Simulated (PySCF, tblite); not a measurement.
# C6H7NSeSi: geometry, infrared bands and NMR shifts

What infrared bands and NMR shifts should C6H7NSeSi (`C#C[Si@@]1(C#N)[Se]C[C@H]1C`) show?

The runs use tblite 0.8.0 and PySCF 2.14.0, with density-fitted response routines of our own; the level of theory stands in each step. All values are computed, except where a source is named. Atoms count from 0, in the outputs and in this text.

### Step 1. Starting geometry

16 atoms, charge 0, multiplicity 1; geometry from: force field or distance geometry start.

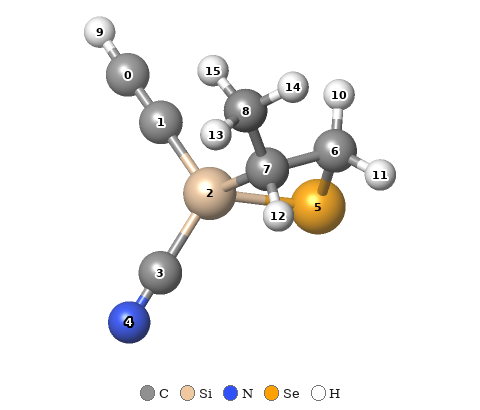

As it starts; carbon grey, silicon light orange, nitrogen blue, selenium orange, hydrogen white, atoms numbered.

### Step 2. Optimising the geometry with GFN2-xTB

Job settings and geometry (Å):

```
{"job": {"kind": "relax", "xc": "GFN2-xTB", "basis": "xTB"}, "charge": 0, "multiplicity": 1}
C      2.608300     1.126000     1.548300
C      1.944100     0.492900     0.753900
Si     0.999000    -0.470600    -0.415600
C      1.616600    -0.445000    -2.119500
N      2.032800    -0.444700    -3.169100
Se     0.303900    -2.476000     0.381400
C     -1.221600    -1.313800     0.701400
C     -0.821600    -0.242400    -0.293400
C     -1.347200     1.088400     0.148500
H      3.158900     1.688900     2.257400
H     -1.269200    -0.925000     1.721800
H     -2.138000    -1.847300     0.335200
H     -1.324700    -0.492600    -1.272000
H     -1.520900     1.685800    -0.777100
H     -2.348500     0.940900     0.605100
H     -0.679500     1.643500     0.818300
```

On the command line:

```sh
$ OMP_NUM_THREADS=1 python probes_run.py task.json out
```

This one command runs all jobs of the session in turn.

The log of the run:

```text
step      E/eV     max force
  0    -655.52536    2.799
  1    -655.63128    5.198
  2    -655.82314    1.728
  3    -655.90209    1.476
  4    -655.91289    2.670
  5    -655.98070    0.501
  6    -656.00148    0.407
  7    -656.01751    0.415
  8    -656.02522    0.208
  9    -656.03085    0.183
 10    -656.03417    0.189
 11    -656.03655    0.141
 12    -656.03839    0.100
 13    -656.03998    0.100
 14    -656.04131    0.095
 15    -656.04254    0.101
 16    -656.04384    0.111
 17    -656.04547    0.114
 18    -656.04754    0.164
 19    -656.05000    0.171
 20    -656.05275    0.131
 21    -656.05596    0.162
 22    -656.06008    0.220
 23    -656.06450    0.228
 24    -656.06803    0.161
 25    -656.07088    0.104
 26    -656.07312    0.104
 27    -656.07467    0.127
 28    -656.07615    0.126
 29    -656.07743    0.094
 30    -656.07849    0.073
 31    -656.07905    0.064
 32    -656.07968    0.065
 33    -656.08010    0.062
 34    -656.08057    0.060
 35    -656.08107    0.059
 36    -656.08157    0.054
 37    -656.08202    0.052
 38    -656.08244    0.054
 39    -656.08283    0.051
 40    -656.08318    0.051
 41    -656.08345    0.050
 42    -656.08371    0.051
 43    -656.08404    0.056
 44    -656.08452    0.066
 45    -656.08492    0.061
 46    -656.08521    0.045
 47    -656.08541    0.038
 48    -656.08565    0.051
 49    -656.08599    0.078
 50    -656.08641    0.081
 51    -656.08678    0.050
 52    -656.08701    0.044
 53    -656.08716    0.039
 54    -656.08734    0.050
 55    -656.08755    0.051
 56    -656.08773    0.029
 57    -656.08784    0.026
 58    -656.08793    0.027
 59    -656.08807    0.040
 60    -656.08823    0.039
 61    -656.08837    0.023
 62    -656.08847    0.024
 63    -656.08856    0.022
 64    -656.08866    0.030
 65    -656.08878    0.031
 66    -656.08890    0.036
 67    -656.08904    0.039
 68    -656.08925    0.041
 69    -656.08956    0.054
 70    -656.08997    0.054
 71    -656.09033    0.039
 72    -656.09056    0.041
 73    -656.09071    0.034
 74    -656.09086    0.030
 75    -656.09101    0.029
 76    -656.09113    0.021
 77    -656.09120    0.016
 78    -656.09124    0.017
 79    -656.09128    0.014
 80    -656.09132    0.015
 81    -656.09135    0.013
 82    -656.09138    0.011
 83    -656.09140    0.014
 84    -656.09144    0.017
 85    -656.09150    0.023
 86    -656.09157    0.022
 87    -656.09162    0.014
 88    -656.09165    0.015
 89    -656.09169    0.017
 90    -656.09175    0.031
 91    -656.09185    0.039
 92    -656.09197    0.032
 93    -656.09207    0.027
 94    -656.09214    0.021
 95    -656.09220    0.019
 96    -656.09225    0.019
 97    -656.09228    0.011
 98    -656.09230    0.010
 99    -656.09231    0.010
```

The steps of the relaxation: (not every step is listed)

```
step  energy from step 0 (eV)  largest force (eV/Å)
   0                   0.0000                2.7989
   1                  -0.1059                5.1978
   2                  -0.2978                1.7277
   3                  -0.3767                1.4755
   4                  -0.3875                2.6704
   5                  -0.4553                0.5008
   6                  -0.4761                0.4070
   7                  -0.4922                0.4152
   8                  -0.4999                0.2078
  16                  -0.5185                0.1107
  24                  -0.5427                0.1614
  32                  -0.5543                0.0654
  40                  -0.5578                0.0507
  48                  -0.5603                0.0512
  56                  -0.5624                0.0292
  64                  -0.5633                0.0300
  72                  -0.5652                0.0408
  80                  -0.5660                0.0150
  88                  -0.5663                0.0153
  94                  -0.5668                0.0208
  95                  -0.5668                0.0189
  96                  -0.5669                0.0189
  97                  -0.5669                0.0114
  98                  -0.5669                0.0099
  99                  -0.5670                0.0099
```

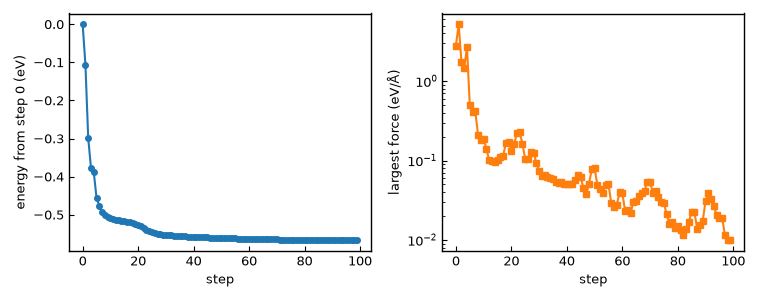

Energy and largest force along the relaxation.

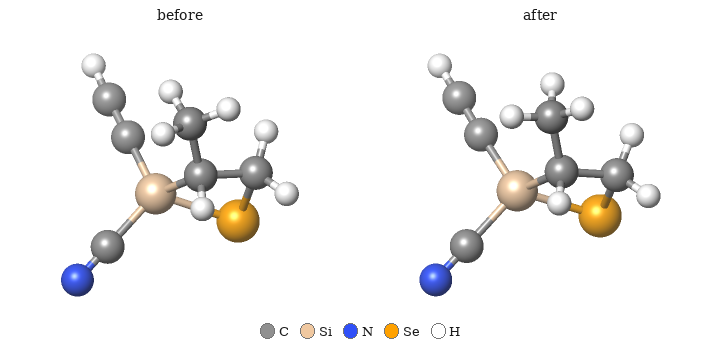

The geometry before (left) and after (right).

Close pairs (by a distance rule), those that changed most:

```
   bond  before (Å)  after (Å)  change (Å)
 Si2–C7       1.839      1.918      +0.079
 C1–Si2       1.786      1.849      +0.063
 Si2–C3       1.813      1.870      +0.057
 Se5–C6       1.944      1.996      +0.052
Si2–Se5       2.267      2.305      +0.037
 C7–H12       1.128      1.094      -0.034
 C6–H11       1.122      1.089      -0.033
 C8–H13       1.115      1.088      -0.027
```

The next job starts from the end point, and lists it.

### Step 3. Harmonic vibrations with GFN2-xTB

Job settings and geometry (Å):

```
{"job": {"kind": "ir", "xc": "GFN2-xTB", "basis": "xTB"}, "charge": 0, "multiplicity": 1}
C      2.695074     1.270213     1.386839
C      2.015044     0.588993     0.665630
Si     0.961909    -0.514473    -0.379731
C      1.714126    -0.539073    -2.091592
N      2.179702    -0.558063    -3.136260
Se     0.345740    -2.542456     0.525108
C     -1.292092    -1.403269     0.598198
C     -0.931524    -0.215715    -0.306754
C     -1.414309     1.119653     0.233674
H      3.292902     1.875455     2.006396
H     -1.431588    -1.096241     1.635386
H     -2.163613    -1.973560     0.279857
H     -1.370533    -0.373589    -1.296600
H     -1.133217     1.925317    -0.441642
H     -2.498850     1.121917     0.337063
H     -0.976369     1.323836     1.209069
```

The log of the run:

```text
mode    cm-1     km/mol
  1      52.2      0.87
  2      62.3      1.00
  3      68.7      3.16
  4      78.6      5.76
  5      91.4      7.52
  6     214.1      4.16
  7     223.4      1.28
  8     245.0     12.41
  9     266.6      9.47
 10     286.5      1.99
 11     310.2      3.42
 12     329.1      9.34
 13     365.3     78.66
 14     396.7     14.73
 15     550.1     48.40
 16     630.2     26.98
 17     668.2      7.36
 18     677.6     46.35
 19     692.5     85.39
 20     730.7    107.64
 21     817.2      4.72
 22     929.7      5.71
 23     993.6      6.26
 24    1034.1      8.44
 25    1116.4      0.91
 26    1129.7      0.73
 27    1186.7     22.40
 28    1227.1      2.92
 29    1293.2      0.69
 30    1417.5      2.51
 31    1451.2      1.65
 32    1498.8      3.96
 33    1503.0      2.92
 34    2195.1     42.53
 35    2350.6     53.59
 36    2932.6     20.61
 37    2971.8     18.95
 38    2989.9     20.03
 39    3011.7     34.12
 40    3025.0     32.52
 41    3032.2     14.66
 42    3355.7      2.32
```

The strongest bands and the atoms that carry them (share of the mass-weighted mode):

```
cm⁻¹  km/mol                       atoms
 365    78.7           Si2 37 %, C3 21 %
 550    48.4  C6 25 %, C7 18 %, Si2 17 %
 678    46.4            H9 83 %, C0 16 %
 692    85.4  H9 42 %, Si2 30 %, C0 10 %
 731   107.6  Si2 50 %, C0 14 %, C7 11 %
2195    42.5            C1 56 %, C0 35 %
2351    53.6            C3 57 %, N4 42 %
3012    34.1                    H14 86 %
```

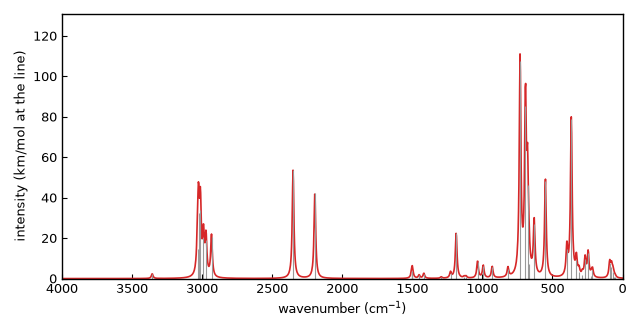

The infrared spectrum from these modes, unscaled. Lines are broadened to a width of 14 cm⁻¹ (Lorentzian).

### Step 4. Shielding tensors: PBE0/pcSseg-1

Settings changed since step 3:

```diff
@@ -1,2 +1,2 @@
-{"job": {"kind": "ir", "xc": "GFN2-xTB", "basis": "xTB"}, "charge": 0, "multiplicity": 1}
+{"job": {"kind": "nmr", "xc": "PBE0", "basis": "pcSseg-1"}, "charge": 0, "multiplicity": 1}
 C      2.695074     1.270213     1.386839
```

Level: GIAO PBE0/pcSseg-1 NMR shielding, non-relativistic, gas phase.

The log of the run:

```text
coarse grid: 67248 points
cycle   1  E = -2977.4655443578  dE =  7.398e-02  |g| = 8.403e-01  |ddm| = 4.136e+00
cycle   2  E = -2977.3532048266  dE =  1.123e-01  |g| = 9.605e-01  |ddm| = 1.231e+00
cycle   3  E = -2977.5006814204  dE = -1.475e-01  |g| = 4.885e-01  |ddm| = 9.005e-01
cycle   4  E = -2977.5502140885  dE = -4.953e-02  |g| = 9.372e-02  |ddm| = 2.924e-01
cycle   5  E = -2977.5517585346  dE = -1.544e-03  |g| = 4.141e-02  |ddm| = 9.695e-02
cycle   6  E = -2977.5521509361  dE = -3.924e-04  |g| = 1.428e-02  |ddm| = 3.813e-02
cycle   7  E = -2977.5522035396  dE = -5.260e-05  |g| = 2.761e-03  |ddm| = 1.327e-02
cycle   8  E = -2977.5522052366  dE = -1.697e-06  |g| = 1.322e-03  |ddm| = 3.859e-03
final grid: 140848 points
cycle   9  E = -2977.5521340561  dE =  5.894e-07  |g| = 2.044e-03  |ddm| = 3.333e-03
cycle  10  E = -2977.5521322123  dE =  1.844e-06  |g| = 3.359e-03  |ddm| = 5.001e-03
cycle  11  E = -2977.5521350852  dE = -2.873e-06  |g| = 3.513e-04  |ddm| = 3.101e-03
cycle  12  E = -2977.5521351168  dE = -3.159e-08  |g| = 6.527e-05  |ddm| = 2.878e-04
cycle  13  E = -2977.5521351178  dE = -1.054e-09  |g| = 1.100e-05  |ddm| = 5.803e-05
cycle  14  E = -2977.5521351178  dE = -1.728e-11  |g| = 6.207e-06  |ddm| = 9.728e-06
converged SCF energy = -2977.5521351178

GIAO shielding tensors (ppm)
atom      isotropic    diamagn.    paramagn.     s11        s22        s33       span
  0 C       77.463     259.313    -181.850     -6.425      2.827    235.987    242.412
  1 C      101.547     259.789    -158.242      2.849     12.344    289.448    286.599
  2 Si     388.800     877.279    -488.480    332.761    406.526    427.112     94.351
  3 C       63.396     261.555    -198.159    -51.153    -48.932    290.273    341.426
  4 N      -94.108     336.181    -430.289   -292.092   -269.526    279.296    571.388
  5 Se    1708.268    3002.079   -1293.811   1231.290   1669.130   2224.384    993.094
  6 C      152.604     248.392     -95.788    129.948    145.580    182.284     52.336
  7 C      147.490     253.069    -105.580    106.119    164.156    172.194     66.075
  8 C      166.242     245.738     -79.497    149.710    162.261    186.753     37.043
  9 H       29.224      32.190      -2.965     24.277     24.500     38.895     14.618
 10 H       28.654      30.669      -2.015     24.180     27.436     34.348     10.168
 11 H       28.527      29.711      -1.184     23.523     26.362     35.695     12.172
 12 H       28.590      31.717      -3.126     25.729     28.199     31.843      6.115
 13 H       30.584      29.775       0.809     26.044     27.803     37.906     11.862
 14 H       30.608      29.046       1.562     25.985     27.837     38.001     12.016
 15 H       30.170      30.531      -0.360     26.215     30.072     34.225      8.010
```

Run time: 76 s. Hardware: 1 thread of Arm Neoverse N1, shared host; peak memory 1.1 GiB.

Shifts follow as δ = σ(reference) − σ, with reference shieldings (ppm) from runs at the same level and on the same kind of geometry: 1H TMS 31.72, 13C TMS 186.9, 29Si TMS 349.2, 15N NH3 267.7, 77Se Me2Se 1758. The references are single molecules in the gas phase, so shifts against H2O, NH3, PH3, H3PO4 or CFCl3 are not on the usual liquid scales and can be off by tens of ppm. Atoms listed in one row are averaged.

```
        atoms                                      environment  σ (ppm)  δ (ppm)
           C3                                   nitrile carbon     63.4    123.5
           C0                           terminal alkyne carbon     77.5    109.5
           C1                                    alkyne carbon    101.5     85.4
           C7                              sp3 CH bonded to Si    147.5     39.4
           C6                             sp3 CH2 bonded to Se    152.6     34.3
           C8                                    methyl carbon    166.2     20.7
          H11              hydrogen on an sp3 CH2 bonded to Se    28.53     3.19
          H12               hydrogen on an sp3 CH bonded to Si    28.59     3.13
          H10              hydrogen on an sp3 CH2 bonded to Se    28.65     3.06
           H9             hydrogen on a terminal alkyne carbon    29.22     2.49
H13, H14, H15                      hydrogen on a methyl carbon    30.45     1.26
          Si2  silicon bonded to 3 C, Se, in a 4-membered ring    388.8    -39.6
           N4                                 nitrile nitrogen    -94.1    361.8
          Se5   selenium bonded to C, Si, in a 4-membered ring     1708       50
```

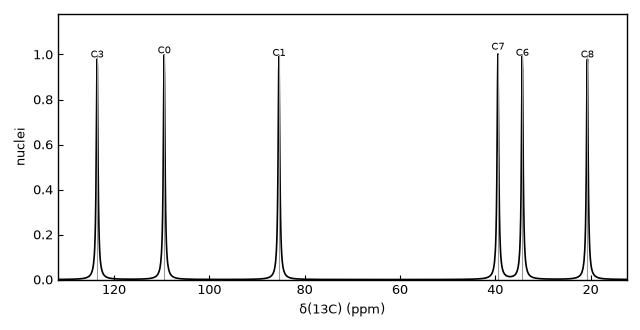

13C lines at the computed shifts, without couplings. Lines are broadened to a width of 0.41 ppm (Lorentzian).

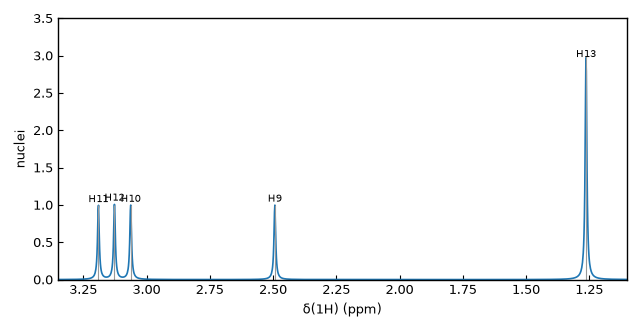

1H lines at the computed shifts, without couplings. Lines are broadened to a width of 0.01 ppm (Lorentzian).

Charges from the same density, by scheme (e):

```
atoms  Mulliken    IAO  Hirshfeld  ESP fit
   C0     -0.17  -0.15      -0.05    -0.43
   C1     -0.18  -0.34      -0.15     0.04
  Si2      1.22   0.91       0.39     0.21
   C3     -0.19  -0.16      -0.03     0.30
   N4     -0.20  -0.18      -0.19    -0.41
  Se5     -0.40  -0.10      -0.04    -0.10
   C6     -0.17  -0.34      -0.08    -0.49
   C7     -0.63  -0.36      -0.10    -0.04
   C8     -0.21  -0.41      -0.12    -0.36
```

ESP fit charges:

C0 -0.43; C1 0.04; Si2 0.21; C3 0.30; N4 -0.41; Se5 -0.10; C6 -0.49; C7 -0.04; C8 -0.36; H9 0.34; H10 0.23; H11 0.23; H12 0.12; H13 0.12; H14 0.12; H15 0.11

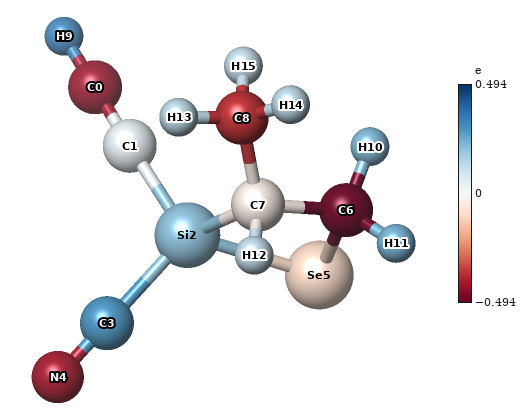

ESP fit charges, as colours on the atoms.

Mayer bond orders: C0–C1 2.53, C1–Si2 0.91, Si2–C3 0.82, C3–N4 2.91, Si2–Se5 0.93, Se5–C6 1.01, C6–C7 0.97, C7–C8 1.03, C7–Si2 0.86.

Ring of atoms Si2, Se5, C6, C7: NICS(0) -3.6, NICS(1) -1.5, NICS(1)zz 7.4 ppm (means of both faces).

### Step 5. Outcome

| quantity | value |
| --- | --- |
| strongest single infrared mode (GFN2-xTB) | 731 cm⁻¹, 108 km/mol |
| zero-point energy (GFN2-xTB) | 69.2 kcal/mol |
| 13C shifts against TMS (PBE0/pcSseg-1) | 123.5, 109.5, 85.4, 39.4, 34.3, 20.7 ppm |
| 1H shifts against TMS (PBE0/pcSseg-1, means over atoms taken as alike) | 3.19, 3.13, 3.06, 2.49, 1.26 ppm |
| 29Si shifts against TMS (PBE0/pcSseg-1) | -39.6 ppm |
| 15N shifts against NH3 (PBE0/pcSseg-1) | 361.8 ppm |
| 77Se shifts against Me2Se (PBE0/pcSseg-1) | 50 ppm |

The optimisation took 99 steps and gained 0.567 eV; among the close pairs (by a distance rule), Si2–C7 changed most, from 1.839 to 1.918 Å. No mode is imaginary among the 42: a minimum at this level. The strongest single mode, at 731 cm⁻¹, has its largest shares on Si2, C0 and C7 (the list is cut at 3 atoms). Unscaled tight-binding wavenumbers are off by several per cent, some by more. Its intensities can rank the bands wrongly. C3 (nitrile carbon) lies farthest downfield among carbon, at 123.5 ppm; C≡N carbons fall here, among the sp2 signals but without a proton. At PBE0/pcSseg-1: The largest span, 993 ppm, is at Se5, where the paramagnetic term is -1294 ppm. Spin-orbit coupling is left out, which matters for shieldings and couplings at and beside the heavy atoms.
